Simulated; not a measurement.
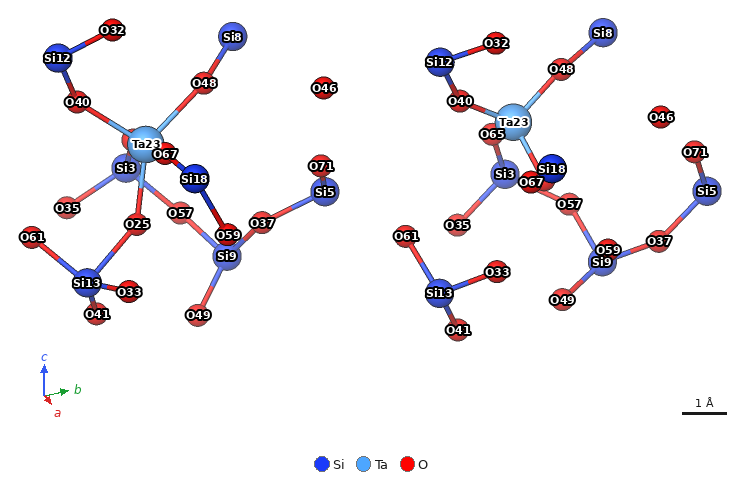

Two geometries of a defect cell of composition Si22TaO48 (cell charge −2), drawn at one scale. One is the start of a relaxation, the other its converged end. Style: ball-and-stick. Shown: the atoms within 4.2 Å of the atom that moves most (axes of the cell of the calculation, reduced to other axes (origin shifted)), slightly off an axis. Lengths and directions refer to the drawn axes.

Level of theory: DFT, PBEsol, PAW, plane waves. Settings: plane-wave cutoff 420 eV; k-point mesh 1 × 1 × 1; mesh shifted by (0.25, 0.25, 0.25); collinear spin; atoms relaxed in a fixed cell; force threshold 0.03 eV/Å; at most 80 steps.

> Which geometry has the lower energy?

The left one is the relaxed one. The atom that moves furthest is O25 (1.34 Å along [−1 −2 −2]). Largest moves by element: O 1.34 Å, Si 0.95 Å, Ta 0.76 Å. The cell doesn't change. Among the contacts that change: Si13–O25 3.573 → 1.817 Å, Si18–O59 3.546 → 1.804 Å, Ta23–O67 3.545 → 1.907 Å, Ta23–O65 1.637 → 2.033 Å. New bonds form: Si13–O25 (3.57 → 1.82 Å), Si18–O59 (3.55 → 1.80 Å), Ta23–O67 (3.55 → 1.91 Å). Among the angles between lasting bonds that change: O25–Ta23–O48 109.3° → 140.7°, O25–Ta23–O65 109.2° → 86.7°, O48–Ta23–O65 106.9° → 85.3°. The energy falls by 11.115 eV per cell of the calculation in 38 geometry steps. Largest force component: 20 eV/Å at the start, 0.03 eV/Å at the end. Cost: 15 min on 7 threads of Arm Neoverse-V2, peak memory 3 GiB.

Limits of the set-up: the cell is charged, on a uniform background, and energies carry no finite-size correction.
